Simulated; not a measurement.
# Ag(111) / 3 layers Ti(0001) / Ag(111): conductance against the functional, part 2 of 2

A convergence study of Ag(111) / 3 layers Ti(0001) / Ag(111) over the functional.

unnamed code; plane-wave DFT, LDA, PAW files; ballistic transport by layer matching (Landauer), zero bias (the session's first sound run).

So far, junction conductance per cell (G₀): step 2 (rung 1, LDA) 0.223; step 3 (PBEsol) 0.210; step 4 (PBE) 0.207; step 5 (RPBE) 0.201. Also lead conductance per cell (G₀): 0.806 in steps 2, 3, 4 and 5.

## Step 6: Rung 5, cutoff 500 eV

This rung of a ladder sets the functional to r2scan, with a cutoff of 500 eV.

This step: plane-wave DFT, r2SCAN, PAW files; ballistic transport by layer matching (Landauer), zero bias.

Input file input.yaml:

```yaml
crystal:
  lattice:
    - [2.8893797293, 0.0, 0.0]
    - [-1.4446898646, 2.5022762467, 0.0]
    - [0.0, 0.0, 26.2003854719]
  atoms:
    - { symbol: Ag, position: [0.0, 0.0, 0.0450216405] }
    - { symbol: Ag, position: [0.3333333333, 0.6666666667, 0.1350649214] }
    - { symbol: Ag, position: [0.6666666667, 0.3333333333, 0.2251082024] }
    - { symbol: Ag, position: [0.0, 0.0, 0.3151514833] }
    - { symbol: Ti, position: [0.3333333333, 0.6666666667, 0.4067820825] }
    - { symbol: Ti, position: [0.6666666667, 0.3333333333, 0.5] }
    - { symbol: Ti, position: [0.3333333333, 0.6666666667, 0.5932179175] }
    - { symbol: Ag, position: [0.6666666667, 0.3333333333, 0.6848485167] }
    - { symbol: Ag, position: [0.0, 0.0, 0.7748917976] }
    - { symbol: Ag, position: [0.3333333333, 0.6666666667, 0.8649350786] }
    - { symbol: Ag, position: [0.6666666667, 0.3333333333, 0.9549783595] }
kpoints:
  mp_grid: { grid: [12, 12, 1] }
hamiltonian:
  xc: r2scan
scf:
  occupations: { method: fermi_dirac, width: 0.1 }
output:
  transmission:
    leads: [[0, 1]]
    kmesh: [18, 18]
    e_range: [-0.27, 0.27]
    de: 0.036
```

Started as:

```sh
> dft run input.yaml --threads 4 --pin off --max-ram 8192MiB --backend cpu --events-out ev --progress --plain --runs-dir out
```

Numbers of over 12 decimals in the logs are rounded to 6 here.

The program printed:

```text
[...]
Crystal: 11 atoms, lattice volume = 189.429 Å³
Basis set: ecut = 500 eV, 4751 PW (Γ), exchange–correlation on 96×96×768 points (64 copies of the dense FFT grid, shifted against one another)
Bands: 113, of which v1, the nominal top of the filled ones, is band 94 counted from 1 (93 counted from 0)
Symmetry: 6 space group operations
[...]
k-points: 19 of 144 (time reversal used)
[...]
--- Transmission ---
  basis      : 73 plane waves across, 37 finite elements along
  points     : 37, standing for a mesh of 18 x 18
[...]
filled         : 35.2 meV under the level at which it is neutral
    channels       : 8.055556e-1 a spin
[...]
slowest decay  : 0.0377 /Å at (0.0556, 0.0000)
  junction   : crystal 0 to crystal 0, 0.70 to 24.54 Å
    transmission   : 1.569767e-1 a spin
[...]
resistance     : 4.6473e-3 Ω µm² beyond half of each lead's own
[key lines of the parts left out:]
SCF converged after 14 iterations
Free energy (F): -68344.415098 eV
Fermi energy:    16.174792 eV
```

Elapsed: 48 s, on 4 threads of Arm Neoverse V2, shared host; peak memory 1.3 GiB.

This step gave:

```
free energy                                                                : -68344.4151 eV
energy at zero smearing                                                    : -68344.3086 eV
Fermi energy                                                               : 16.17 eV
step of the lead's potential                                               : 3.6 meV
ballistic conductance of the lead                                          : 8.67e14 S/m²
estimated errors of the lead's conductance                                 : 0, 7.6, 0.3 % (band edges, k-mesh, distance from neutral)
lead conductance per cell                                                  : 0.8093 G₀
conductance of the junction                                                : 1.72e14 S/m²
junction conductance per cell                                              : 0.1609 G₀
estimated errors of the junction's conductance                             : 0.1, 0, 20, 1.9, 1.2 % (energy step, band edges, k-mesh, leads' steps, distance from neutral)
area resistance that the stack adds (contact term taken off, spin by spin) : 4.647 fΩ m²
```

Per spin. Transmission, zone mean against energy, zero at the Fermi level:

| energy (eV) | transmission, zone mean |
| --- | --- |
| -0.270 | 0.360 |
| -0.234 | 0.304 |
| -0.198 | 0.271 |
| -0.162 | 0.220 |
| -0.126 | 0.234 |
| -0.090 | 0.185 |
| -0.054 | 0.166 |
| -0.018 | 0.157 |
| 0.018 | 0.157 |
| 0.054 | 0.155 |
| 0.090 | 0.151 |
| 0.126 | 0.179 |
| 0.162 | 0.200 |
| 0.198 | 0.212 |
| 0.234 | 0.221 |
| 0.270 | 0.248 |

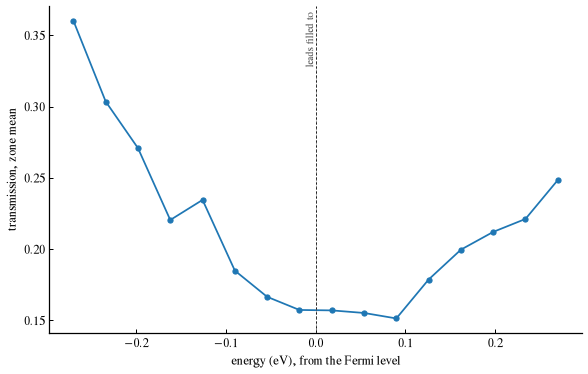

Transmission, zone mean against energy.

The conductance of the junction is 1.7e14 S/m², 20 % under the 2.2e14 S/m² of the last finished run, within the error estimates, leads' steps apart, of 22 and 20 %.

## Step 7: All levels side by side

Times are for 4 threads of Arm Neoverse V2, shared host. Results by setting:

| no. | rung | conductance of the junction (S/m²) | area resistance that the stack adds (contact term taken off, spin by spin) (fΩ m²) | time | memory (GiB) |
| --- | --- | --- | --- | --- | --- |
| 1 | lda | 2.39e14 | 3.033 | 26 s | 0.84 |
| 2 | pbesol | 2.25e14 | 3.286 | 26 s | 0.85 |
| 3 | pbe | 2.22e14 | 3.352 | 26 s | 0.84 |
| 4 | rpbe | 2.16e14 | 3.475 | 26 s | 0.85 |
| 5 | r2scan | 1.72e14 | 4.647 | 48 s | 1.3 |

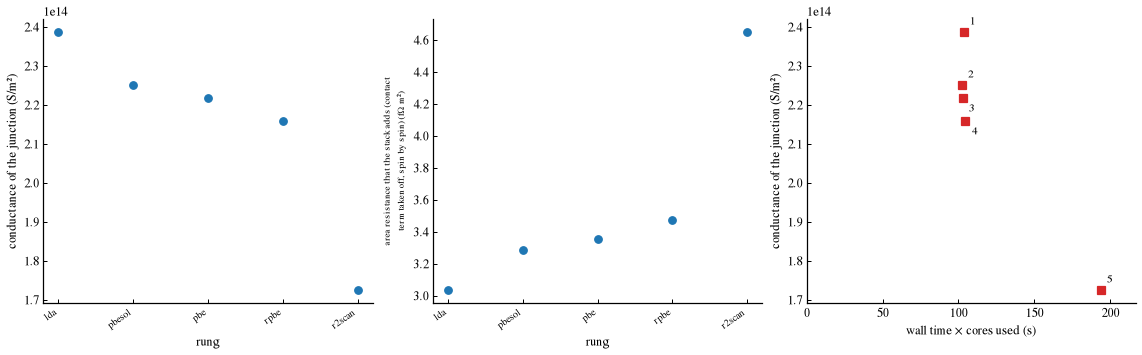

The series as plots; the last panel sets the first result against cost, with the runs numbered as in the table.

The runs together. Table of transmission, zone mean by energy, zero at the Fermi level:

| energy (eV) | lda | pbesol | pbe | rpbe | r2scan |
| --- | --- | --- | --- | --- | --- |
| -0.270 | 0.433 | 0.428 | 0.425 | 0.422 | 0.360 |
| -0.234 | 0.396 | 0.397 | 0.393 | 0.384 | 0.304 |
| -0.198 | 0.338 | 0.328 | 0.319 | 0.312 | 0.271 |
| -0.162 | 0.327 | 0.326 | 0.318 | 0.303 | 0.220 |
| -0.126 | 0.295 | 0.289 | 0.284 | 0.279 | 0.234 |
| -0.090 | 0.244 | 0.234 | 0.230 | 0.224 | 0.185 |
| -0.054 | 0.226 | 0.214 | 0.211 | 0.205 | 0.166 |
| -0.018 | 0.219 | 0.206 | 0.203 | 0.198 | 0.157 |
| 0.018 | 0.212 | 0.207 | 0.204 | 0.200 | 0.157 |
| 0.054 | 0.236 | 0.196 | 0.193 | 0.188 | 0.155 |
| 0.090 | 0.231 | 0.221 | 0.218 | 0.214 | 0.151 |
| 0.126 | 0.240 | 0.227 | 0.225 | 0.220 | 0.179 |
| 0.162 | 0.266 | 0.253 | 0.248 | 0.242 | 0.200 |
| 0.198 | 0.258 | 0.254 | 0.252 | 0.250 | 0.212 |
| 0.234 | 0.282 | 0.269 | 0.272 | 0.266 | 0.221 |
| 0.270 | 0.298 | 0.282 | 0.285 | 0.285 | 0.248 |

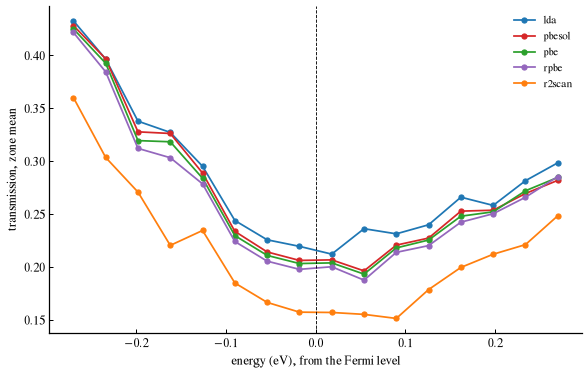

Transmission, zone mean against energy.

## Step 8: Results

```json
{
 "conductance, functional lda": "0.2386×10¹⁵ S/m²",
 "conductance, functional pbesol": "0.2250×10¹⁵ S/m²",
 "conductance, functional pbe": "0.2217×10¹⁵ S/m²",
 "conductance, functional rpbe": "0.2158×10¹⁵ S/m²",
 "conductance, functional r2scan": "0.1724×10¹⁵ S/m²"
}
```

Over the ladder the conductance spans 38 %. The choices span 38 % in the conductance and a factor of 1.9 in time; none of them is the reference. The program's error estimate for the conductance, leads' steps apart, is near 22 %. Ti(0001) is compressed by 2.1 % in plane to fit Ag(111), at its own atomic volume.

[Logs are printed without paths, hosts, clocks, repeated set-up lines and the standing remarks that a program may print on its own settings, such as how far it seeks lower states.]

[Hosts, paths, dates, database ids (printed as entryN), source tags and the programs' standing remarks are cut or masked in the printed files.]
